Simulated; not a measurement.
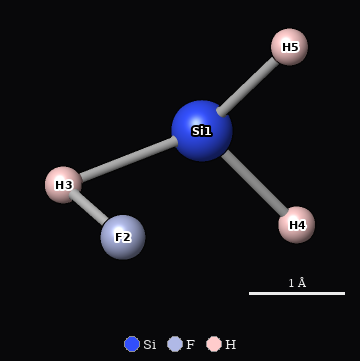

Fig. 1: The starting structure (ball-and-stick view, seen at a tilt; atoms are numbered from 1 in the order of the input).

Molecular dynamics of SiH3F (part 1 of 3)

- system: SiH3F
- method: RKS PBE-D4/def2-SVP

It belongs to a series of runs on one base structure; here: dynamics from the highest image of the converged band. Figures and captions count atoms from 1; the log counts them from 0 in places.

The input:
```yaml
crystal:
  periodic: [false, false, false]
  atoms:
    - { symbol: Si, position_ang: [0.182524, -0.000362, -0.42076] }
    - { symbol: F, position_ang: [0.988671, -8.2e-05, 1.421336] }
    - { symbol: H, position_ang: [1.630427, -0.000644, 0.484338] }
    - { symbol: H, position_ang: [-0.778164, 1.172421, -0.302837] }
    - { symbol: H, position_ang: [-0.780358, -1.171333, -0.302378] }
basis:
  gaussian: { orbitals: def2-SVP }
hamiltonian:
  xc: pbe
  dispersion: d4
md:
  timestep: 0.5
  n_steps: 200
  ensemble: nve
  temperature: 100.0
  initial_velocities: maxwell_boltzmann
  seed: 10617
```

Run on 1 thread of Intel Xeon (Granite Rapids), 32 GiB of memory available, shared host.

Launch command:
```bash
dft run input.yaml --threads 1 --pin off --max-ram 2048MiB --backend cpu --events-out ev --progress --plain --runs-dir out
```

Log:
```
Engine: dft, x86_64-unknown-linux-gnu
Functional definition: PBE
  parameter kappa = 0.804
  parameter beta = 0.06672455060314922
  exchange = pbe_x(kappa = kappa, mu = beta*pi^2/3)
  correlation = pbe_c(beta = beta)
518 factors; their error is unknown
mean field evaluation 1: about -10628.4136 eV, gradient 2.5e1 eV
mean field evaluation 2: about -10622.7966 eV, gradient 6.3e1 eV
mean field evaluation 4: about -10629.5357 eV, gradient 3.9e0 eV
mean field evaluation 8: about -10629.5949 eV, gradient 1.7e-2 eV
mean field evaluation 16: about -10629.5528 eV, gradient 1.1e-5 eV
mean field -10629.55277778 eV, -390.6288596137 hartree, gradient 1.1e-5 eV, S^2 0.000000; 0 other end points of the search recorded, 0 dependent functions left out
the calculation of the forces begins
reference -10629.55280357 eV, -390.6288605615 hartree; 13, 13 occupied and 34, 34 virtual orbitals, 518 factors
md step     0: t =     0.00 fs  T =   100.0 K  F+E_penalty+E_count = -10629.60208479 eV  E_kin = 0.038778 eV  conserved = -10629.56330679 eV  (24 SCF iters)
these checks for a lower state are left out or cut short: starts, cluster_reference, orbital_swaps, neighbouring_geometries, increment
518 factors; their error is unknown
mean field -10629.55225477 eV, -390.6288403937 hartree, gradient 7.6e-6 eV, S^2 0.000000; 0 other end points of the search recorded, 0 dependent functions left out
the calculation of the forces begins
reference -10629.55228056 eV, -390.6288413411 hartree; 13, 13 occupied and 34, 34 virtual orbitals, 518 factors
md step     1: t =     0.50 fs  T =    98.7 K  F+E_penalty+E_count = -10629.60156552 eV  E_kin = 0.038263 eV  conserved = -10629.56330282 eV  (28 SCF iters)
[... from here on the SCF iterations and repeated set-up lines of each step are left out, up to the last step ...]
md step     2: t =     1.00 fs  T =    95.0 K  F+E_penalty+E_count = -10629.60012272 eV  E_kin = 0.036830 eV  conserved = -10629.56329282 eV  (29 SCF iters)
md step     3: t =     1.50 fs  T =    89.3 K  F+E_penalty+E_count = -10629.59791356 eV  E_kin = 0.034635 eV  conserved = -10629.56327839 eV  (29 SCF iters)
md step     4: t =     2.00 fs  T =    82.3 K  F+E_penalty+E_count = -10629.59516617 eV  E_kin = 0.031905 eV  conserved = -10629.56326157 eV  (29 SCF iters)
md step     5: t =     2.50 fs  T =    74.5 K  F+E_penalty+E_count = -10629.59214734 eV  E_kin = 0.028903 eV  conserved = -10629.56324454 eV  (29 SCF iters)
md step     6: t =     3.00 fs  T =    66.8 K  F+E_penalty+E_count = -10629.58912729 eV  E_kin = 0.025898 eV  conserved = -10629.56322889 eV  (29 SCF iters)
md step     7: t =     3.50 fs  T =    59.7 K  F+E_penalty+E_count = -10629.58634864 eV  E_kin = 0.023131 eV  conserved = -10629.56321726 eV  (28 SCF iters)
md step     8: t =     4.00 fs  T =    53.6 K  F+E_penalty+E_count = -10629.58399658 eV  E_kin = 0.020786 eV  conserved = -10629.56321070 eV  (28 SCF iters)
md step     9: t =     4.50 fs  T =    48.9 K  F+E_penalty+E_count = -10629.58218005 eV  E_kin = 0.018971 eV  conserved = -10629.56320918 eV  (29 SCF iters)
md step    10: t =     5.00 fs  T =    45.7 K  F+E_penalty+E_count = -10629.58092351 eV  E_kin = 0.017711 eV  conserved = -10629.56321298 eV  (29 SCF iters)
md step    11: t =     5.50 fs  T =    43.7 K  F+E_penalty+E_count = -10629.58016682 eV  E_kin = 0.016945 eV  conserved = -10629.56322188 eV  (28 SCF iters)
md step    12: t =     6.00 fs  T =    42.7 K  F+E_penalty+E_count = -10629.57977491 eV  E_kin = 0.016541 eV  conserved = -10629.56323368 eV  (29 SCF iters)
md step    13: t =     6.50 fs  T =    42.1 K  F+E_penalty+E_count = -10629.57956128 eV  E_kin = 0.016314 eV  conserved = -10629.56324707 eV  (29 SCF iters)
md step    14: t =     7.00 fs  T =    41.4 K  F+E_penalty+E_count = -10629.57931487 eV  E_kin = 0.016055 eV  conserved = -10629.56325994 eV  (29 SCF iters)
md step    15: t =     7.50 fs  T =    40.1 K  F+E_penalty+E_count = -10629.57883414 eV  E_kin = 0.015564 eV  conserved = -10629.56327010 eV  (29 SCF iters)
md step    16: t =     8.00 fs  T =    37.9 K  F+E_penalty+E_count = -10629.57796178 eV  E_kin = 0.014686 eV  conserved = -10629.56327545 eV  (25 SCF iters)
md step    17: t =     8.50 fs  T =    34.4 K  F+E_penalty+E_count = -10629.57661634 eV  E_kin = 0.013342 eV  conserved = -10629.56327479 eV  (29 SCF iters)
md step    18: t =     9.00 fs  T =    29.8 K  F+E_penalty+E_count = -10629.57481378 eV  E_kin = 0.011546 eV  conserved = -10629.56326742 eV  (29 SCF iters)
md step    19: t =     9.50 fs  T =    24.3 K  F+E_penalty+E_count = -10629.57267548 eV  E_kin = 0.009422 eV  conserved = -10629.56325313 eV  (29 SCF iters)
md step    20: t =    10.00 fs  T =    18.5 K  F+E_penalty+E_count = -10629.57042222 eV  E_kin = 0.007187 eV  conserved = -10629.56323508 eV  (20 SCF iters)
md step    21: t =    10.50 fs  T =    13.2 K  F+E_penalty+E_count = -10629.56834260 eV  E_kin = 0.005127 eV  conserved = -10629.56321519 eV  (21 SCF iters)
md step    22: t =    11.00 fs  T =     9.2 K  F+E_penalty+E_count = -10629.56675350 eV  E_kin = 0.003557 eV  conserved = -10629.56319671 eV  (21 SCF iters)
md step    23: t =    11.50 fs  T =     7.1 K  F+E_penalty+E_count = -10629.56594820 eV  E_kin = 0.002765 eV  conserved = -10629.56318285 eV  (20 SCF iters)
md step    24: t =    12.00 fs  T =     7.7 K  F+E_penalty+E_count = -10629.56614587 eV  E_kin = 0.002970 eV  conserved = -10629.56317617 eV  (20 SCF iters)
md step    25: t =    12.50 fs  T =    11.0 K  F+E_penalty+E_count = -10629.56745210 eV  E_kin = 0.004274 eV  conserved = -10629.56317793 eV  (20 SCF iters)
md step    26: t =    13.00 fs  T =    17.2 K  F+E_penalty+E_count = -10629.56983906 eV  E_kin = 0.006651 eV  conserved = -10629.56318786 eV  (21 SCF iters)
md step    27: t =    13.50 fs  T =    25.6 K  F+E_penalty+E_count = -10629.57314998 eV  E_kin = 0.009946 eV  conserved = -10629.56320428 eV  (20 SCF iters)
md step    28: t =    14.00 fs  T =    35.9 K  F+E_penalty+E_count = -10629.57712678 eV  E_kin = 0.013903 eV  conserved = -10629.56322406 eV  (22 SCF iters)
md step    29: t =    14.50 fs  T =    47.0 K  F+E_penalty+E_count = -10629.58145641 eV  E_kin = 0.018213 eV  conserved = -10629.56324387 eV  (22 SCF iters)
md step    30: t =    15.00 fs  T =    58.2 K  F+E_penalty+E_count = -10629.58582476 eV  E_kin = 0.022564 eV  conserved = -10629.56326081 eV  (29 SCF iters)
md step    31: t =    15.50 fs  T =    68.8 K  F+E_penalty+E_count = -10629.58996773 eV  E_kin = 0.026696 eV  conserved = -10629.56327189 eV  (29 SCF iters)
md step    32: t =    16.00 fs  T =    78.5 K  F+E_penalty+E_count = -10629.59371325 eV  E_kin = 0.030438 eV  conserved = -10629.56327523 eV  (28 SCF iters)
md step    33: t =    16.50 fs  T =    87.0 K  F+E_penalty+E_count = -10629.59700663 eV  E_kin = 0.033736 eV  conserved = -10629.56327083 eV  (29 SCF iters)
md step    34: t =    17.00 fs  T =    94.5 K  F+E_penalty+E_count = -10629.59991586 eV  E_kin = 0.036656 eV  conserved = -10629.56325938 eV  (28 SCF iters)
md step    35: t =    17.50 fs  T =   101.6 K  F+E_penalty+E_count = -10629.60262195 eV  E_kin = 0.039380 eV  conserved = -10629.56324230 eV  (29 SCF iters)
md step    36: t =    18.00 fs  T =   108.8 K  F+E_penalty+E_count = -10629.60539638 eV  E_kin = 0.042175 eV  conserved = -10629.56322149 eV  (29 SCF iters)
md step    37: t =    18.50 fs  T =   117.0 K  F+E_penalty+E_count = -10629.60857149 eV  E_kin = 0.045373 eV  conserved = -10629.56319887 eV  (25 SCF iters)
md step    38: t =    19.00 fs  T =   127.2 K  F+E_penalty+E_count = -10629.61250926 eV  E_kin = 0.049333 eV  conserved = -10629.56317621 eV  (29 SCF iters)
md step    39: t =    19.50 fs  T =   140.3 K  F+E_penalty+E_count = -10629.61757301 eV  E_kin = 0.054418 eV  conserved = -10629.56315455 eV  (28 SCF iters)
md step    40: t =    20.00 fs  T =   157.2 K  F+E_penalty+E_count = -10629.62410701 eV  E_kin = 0.060972 eV  conserved = -10629.56313476 eV  (27 SCF iters)
md step    41: t =    20.50 fs  T =   178.7 K  F+E_penalty+E_count = -10629.63242498 eV  E_kin = 0.069308 eV  conserved = -10629.56311716 eV  (28 SCF iters)
md step    42: t =    21.00 fs  T =   205.6 K  F+E_penalty+E_count = -10629.64280974 eV  E_kin = 0.079709 eV  conserved = -10629.56310092 eV  (27 SCF iters)
md step    43: t =    21.50 fs  T =   238.4 K  F+E_penalty+E_count = -10629.65552580 eV  E_kin = 0.092441 eV  conserved = -10629.56308433 eV  (27 SCF iters)
md step    44: t =    22.00 fs  T =   277.9 K  F+E_penalty+E_count = -10629.67084377 eV  E_kin = 0.107779 eV  conserved = -10629.56306504 eV  (27 SCF iters)
md step    45: t =    22.50 fs  T =   325.0 K  F+E_penalty+E_count = -10629.68907553 eV  E_kin = 0.126035 eV  conserved = -10629.56304071 eV  (28 SCF iters)
md step    46: t =    23.00 fs  T =   380.6 K  F+E_penalty+E_count = -10629.71061623 eV  E_kin = 0.147608 eV  conserved = -10629.56300853 eV  (28 SCF iters)
md step    47: t =    23.50 fs  T =   446.2 K  F+E_penalty+E_count = -10629.73599087 eV  E_kin = 0.173025 eV  conserved = -10629.56296587 eV  (28 SCF iters)
md step    48: t =    24.00 fs  T =   523.5 K  F+E_penalty+E_count = -10629.76589884 eV  E_kin = 0.202988 eV  conserved = -10629.56291075 eV  (28 SCF iters)
md step    49: t =    24.50 fs  T =   614.8 K  F+E_penalty+E_count = -10629.80124953 eV  E_kin = 0.238407 eV  conserved = -10629.56284251 eV  (28 SCF iters, 3 dispersion substeps)
md step    50: t =    25.00 fs  T =   723.1 K  F+E_penalty+E_count = -10629.84317877 eV  E_kin = 0.280418 eV  conserved = -10629.56276118 eV  (28 SCF iters, 3 dispersion substeps)
md step    51: t =    25.50 fs  T =   852.0 K  F+E_penalty+E_count = -10629.89304366 eV  E_kin = 0.330374 eV  conserved = -10629.56266993 eV  (26 SCF iters, 3 dispersion substeps)
md step    52: t =    26.00 fs  T =  1005.2 K  F+E_penalty+E_count = -10629.95238311 eV  E_kin = 0.389809 eV  conserved = -10629.56257415 eV  (25 SCF iters, 3 dispersion substeps)
md step    53: t =    26.50 fs  T =  1187.2 K  F+E_penalty+E_count = -10630.02284535 eV  E_kin = 0.460364 eV  conserved = -10629.56248086 eV  (25 SCF iters, 3 dispersion substeps)
md step    54: t =    27.00 fs  T =  1402.0 K  F+E_penalty+E_count = -10630.10608399 eV  E_kin = 0.543685 eV  conserved = -10629.56239932 eV  (25 SCF iters, 3 dispersion substeps)
md step    55: t =    27.50 fs  T =  1653.7 K  F+E_penalty+E_count = -10630.20362171 eV  E_kin = 0.641281 eV  conserved = -10629.56234030 eV  (25 SCF iters, 3 dispersion substeps)
md step    56: t =    28.00 fs  T =  1945.4 K  F+E_penalty+E_count = -10630.31668752 eV  E_kin = 0.754370 eV  conserved = -10629.56231718 eV  (24 SCF iters, 3 dispersion substeps)
md step    57: t =    28.50 fs  T =  2278.8 K  F+E_penalty+E_count = -10630.44602425 eV  E_kin = 0.883678 eV  conserved = -10629.56234577 eV  (25 SCF iters, 3 dispersion substeps)
md step    58: t =    29.00 fs  T =  2654.1 K  F+E_penalty+E_count = -10630.59166233 eV  E_kin = 1.029216 eV  conserved = -10629.56244625 eV  (25 SCF iters, 3 dispersion substeps)
md step    59: t =    29.50 fs  T =  3068.8 K  F+E_penalty+E_count = -10630.75264845 eV  E_kin = 1.190008 eV  conserved = -10629.56264001 eV  (25 SCF iters, 3 dispersion substeps)
md step    60: t =    30.00 fs  T =  3517.0 K  F+E_penalty+E_count = -10630.92676175 eV  E_kin = 1.363815 eV  conserved = -10629.56294697 eV  (25 SCF iters, 3 dispersion substeps)
md step    61: t =    30.50 fs  T =  3989.1 K  F+E_penalty+E_count = -10631.11027702 eV  E_kin = 1.546904 eV  conserved = -10629.56337351 eV  (25 SCF iters, 3 dispersion substeps)
md step    62: t =    31.00 fs  T =  4471.6 K  F+E_penalty+E_count = -10631.29789901 eV  E_kin = 1.733995 eV  conserved = -10629.56390364 eV  (25 SCF iters, 3 dispersion substeps)
md step    63: t =    31.50 fs  T =  4947.4 K  F+E_penalty+E_count = -10631.48299038 eV  E_kin = 1.918496 eV  conserved = -10629.56449475 eV  (25 SCF iters, 3 dispersion substeps)
md step    64: t =    32.00 fs  T =  5397.6 K  F+E_penalty+E_count = -10631.65815963 eV  E_kin = 2.093077 eV  conserved = -10629.56508285 eV  (25 SCF iters, 3 dispersion substeps)
md step    65: t =    32.50 fs  T =  5803.6 K  F+E_penalty+E_count = -10631.81612843 eV  E_kin = 2.250532 eV  conserved = -10629.56559684 eV  (25 SCF iters, 3 dispersion substeps)
md step    66: t =    33.00 fs  T =  6149.6 K  F+E_penalty+E_count = -10631.95066309 eV  E_kin = 2.384679 eV  conserved = -10629.56598375 eV  (25 SCF iters, 3 dispersion substeps)
md step    67: t =    33.50 fs  T =  6424.0 K  F+E_penalty+E_count = -10632.05729396 eV  E_kin = 2.491080 eV  conserved = -10629.56621408 eV  (25 SCF iters, 3 dispersion substeps)
md step    68: t =    34.00 fs  T =  6620.8 K  F+E_penalty+E_count = -10632.13369182 eV  E_kin = 2.567405 eV  conserved = -10629.56628641 eV  (25 SCF iters, 3 dispersion substeps)
md step    69: t =    34.50 fs  T =  6739.5 K  F+E_penalty+E_count = -10632.17965136 eV  E_kin = 2.613429 eV  conserved = -10629.56622244 eV  (25 SCF iters, 3 dispersion substeps)
md step    70: t =    35.00 fs  T =  6784.0 K  F+E_penalty+E_count = -10632.19675085 eV  E_kin = 2.630694 eV  conserved = -10629.56605638 eV  (26 SCF iters, 3 dispersion substeps)
md step    71: t =    35.50 fs  T =  6761.6 K  F+E_penalty+E_count = -10632.18785185 eV  E_kin = 2.622025 eV  conserved = -10629.56582660 eV  (26 SCF iters, 3 dispersion substeps)
md step    72: t =    36.00 fs  T =  6681.7 K  F+E_penalty+E_count = -10632.15659070 eV  E_kin = 2.591020 eV  conserved = -10629.56557021 eV  (26 SCF iters, 3 dispersion substeps)
md step    73: t =    36.50 fs  T =  6554.2 K  F+E_penalty+E_count = -10632.10690629 eV  E_kin = 2.541587 eV  conserved = -10629.56531936 eV  (26 SCF iters, 3 dispersion substeps)
md step    74: t =    37.00 fs  T =  6388.8 K  F+E_penalty+E_count = -10632.04255198 eV  E_kin = 2.477456 eV  conserved = -10629.56509614 eV  (26 SCF iters, 3 dispersion substeps)
md step    75: t =    37.50 fs  T =  6193.7 K  F+E_penalty+E_count = -10631.96669412 eV  E_kin = 2.401786 eV  conserved = -10629.56490850 eV  (23 SCF iters, 3 dispersion substeps)
md step    76: t =    38.00 fs  T =  5975.3 K  F+E_penalty+E_count = -10631.88185378 eV  E_kin = 2.317099 eV  conserved = -10629.56475510 eV  (25 SCF iters, 3 dispersion substeps)
md step    77: t =    38.50 fs  T =  5739.0 K  F+E_penalty+E_count = -10631.79010188 eV  E_kin = 2.225466 eV  conserved = -10629.56463559 eV  (25 SCF iters, 3 dispersion substeps)
md step    78: t =    39.00 fs  T =  5489.2 K  F+E_penalty+E_count = -10631.69313754 eV  E_kin = 2.128590 eV  conserved = -10629.56454768 eV  (25 SCF iters, 3 dispersion substeps)
md step    79: t =    39.50 fs  T =  5229.2 K  F+E_penalty+E_count = -10631.59227609 eV  E_kin = 2.027794 eV  conserved = -10629.56448243 eV  (26 SCF iters, 3 dispersion substeps)
md step    80: t =    40.00 fs  T =  4961.9 K  F+E_penalty+E_count = -10631.48854025 eV  E_kin = 1.924116 eV  conserved = -10629.56442436 eV  (26 SCF iters, 3 dispersion substeps)
md step    81: t =    40.50 fs  T =  4689.5 K  F+E_penalty+E_count = -10631.38287203 eV  E_kin = 1.818513 eV  conserved = -10629.56435880 eV  (26 SCF iters, 3 dispersion substeps)
md step    82: t =    41.00 fs  T =  4415.2 K  F+E_penalty+E_count = -10631.27637767 eV  E_kin = 1.712108 eV  conserved = -10629.56426984 eV  (26 SCF iters, 3 dispersion substeps)
md step    83: t =    41.50 fs  T =  4142.6 K  F+E_penalty+E_count = -10631.17056252 eV  E_kin = 1.606417 eV  conserved = -10629.56414528 eV  (26 SCF iters, 3 dispersion substeps)
md step    84: t =    42.00 fs  T =  3877.3 K  F+E_penalty+E_count = -10631.06750244 eV  E_kin = 1.503523 eV  conserved = -10629.56397897 eV  (26 SCF iters, 3 dispersion substeps)
md step    85: t =    42.50 fs  T =  3626.1 K  F+E_penalty+E_count = -10630.96991413 eV  E_kin = 1.406141 eV  conserved = -10629.56377360 eV  (26 SCF iters, 3 dispersion substeps)
md step    86: t =    43.00 fs  T =  3397.7 K  F+E_penalty+E_count = -10630.88108539 eV  E_kin = 1.317543 eV  conserved = -10629.56354237 eV  (26 SCF iters, 3 dispersion substeps)
md step    87: t =    43.50 fs  T =  3201.1 K  F+E_penalty+E_count = -10630.80464353 eV  E_kin = 1.241334 eV  conserved = -10629.56330913 eV  (26 SCF iters, 3 dispersion substeps)
md step    88: t =    44.00 fs  T =  3045.8 K  F+E_penalty+E_count = -10630.74419791 eV  E_kin = 1.181094 eV  conserved = -10629.56310381 eV  (26 SCF iters, 3 dispersion substeps)
md step    89: t =    44.50 fs  T =  2939.9 K  F+E_penalty+E_count = -10630.70298711 eV  E_kin = 1.140027 eV  conserved = -10629.56295976 eV  (26 SCF iters, 3 dispersion substeps)
md step    90: t =    45.00 fs  T =  2889.7 K  F+E_penalty+E_count = -10630.68350609 eV  E_kin = 1.120583 eV  conserved = -10629.56292287 eV  (26 SCF iters, 3 dispersion substeps)
md step    91: t =    45.50 fs  T =  2897.7 K  F+E_penalty+E_count = -10630.68670767 eV  E_kin = 1.123662 eV  conserved = -10629.56304611 eV  (26 SCF iters, 3 dispersion substeps)
md step    92: t =    46.00 fs  T =  2959.7 K  F+E_penalty+E_count = -10630.71108144 eV  E_kin = 1.147720 eV  conserved = -10629.56336152 eV  (26 SCF iters, 3 dispersion substeps)
```

Timing: the PBE-D4/def2-SVP dynamics run behind this (5 atoms in its input) took 70 s on one thread of Intel Xeon 6975P-C (Granite Rapids). The machine was shared, so the time is rough. The program was a development build.
